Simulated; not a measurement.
C2H8AlN···H2

```yaml
atoms:
  - { symbol: Al, position_ang: [-0.2375, -0.3061, -0.0260] }
  - { symbol: H, position_ang: [0.9570, 2.1883, 0.6406] }
  - { symbol: C, position_ang: [-0.2979, 0.3156, -1.8774] }
  - { symbol: C, position_ang: [1.3252, -1.1672, 0.7702] }
  - { symbol: H, position_ang: [0.3047, 2.1248, 1.0038] }
  - { symbol: N, position_ang: [-1.7093, -0.1596, 0.9583] }
  - { symbol: H, position_ang: [0.5971, 0.8887, -2.1390] }
  - { symbol: H, position_ang: [-1.1671, 0.9475, -2.0795] }
  - { symbol: H, position_ang: [-0.3412, -0.5283, -2.5744] }
  - { symbol: H, position_ang: [1.2488, -1.2515, 1.8577] }
  - { symbol: H, position_ang: [2.2457, -0.6201, 0.5436] }
  - { symbol: H, position_ang: [1.4602, -2.1798, 0.3751] }
  - { symbol: H, position_ang: [-2.5821, 0.2279, 0.6385] }
  - { symbol: H, position_ang: [-1.8035, -0.4804, 1.9082] }
```

The product side of a reaction path; geometry: PBE0-D4/def2-TZVP.

Method: RKS PBE0-D4/def2-TZVPP.

Question: What can the converged electron density and electron localisation function tell about the bonding?

Answer: Al–N (1.78 Å): ρ at the midpoint is about 0.85 e/Å³; the ELF peaks at about 0.90 in the valence shell of N, 0.7 Å from its nucleus, and is about 0.65 at the midpoint.
C–Al (1.95 Å): the density is about 0.72 e/Å³ at the midpoint; the ELF peaks at about 0.95 between the atoms (a shared but strongly polarised pair).
N–H (1.01 Å): ρ at the midpoint is about 2.9 e/Å³; the ELF climbs to about 1 towards the hydrogen, as it does in any bond to H (a covalent bond by its length).
C–H (1.09 Å): ρ is about 1.9 e/Å³ halfway; the ELF climbs to about 1 towards the hydrogen; a covalent bond by its length.

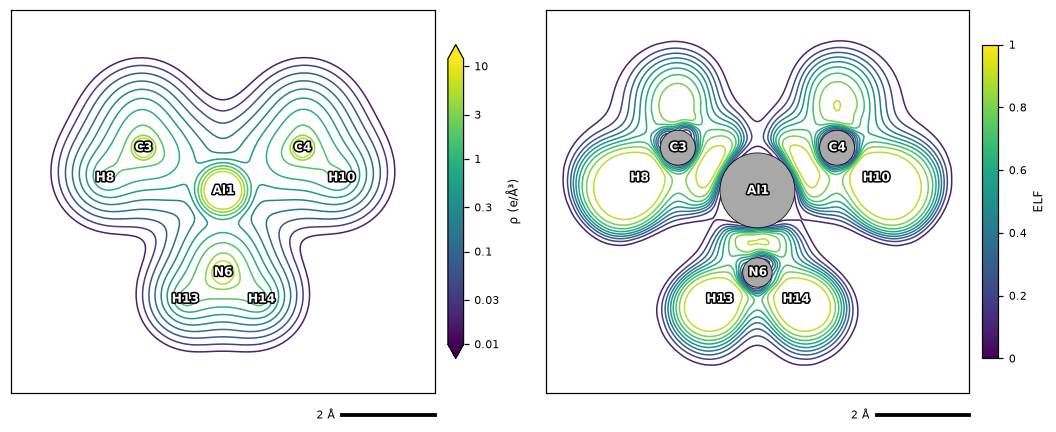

Computed electron density and electron localisation function on the plane of atoms H13, N6 and H14, in this order. Grey discs cover the atomic cores in the ELF map. 

A run of the PBE0-D4/def2-TZVPP calculation behind this (14 atoms in its input) took 2.9 s on 4 threads of Arm Neoverse V1. Launch command: `dft run in.yaml --threads 4 --pin off --events-out ev --progress --plain --max-ram 9574MiB`. The host was shared with other jobs. The program was a development build.
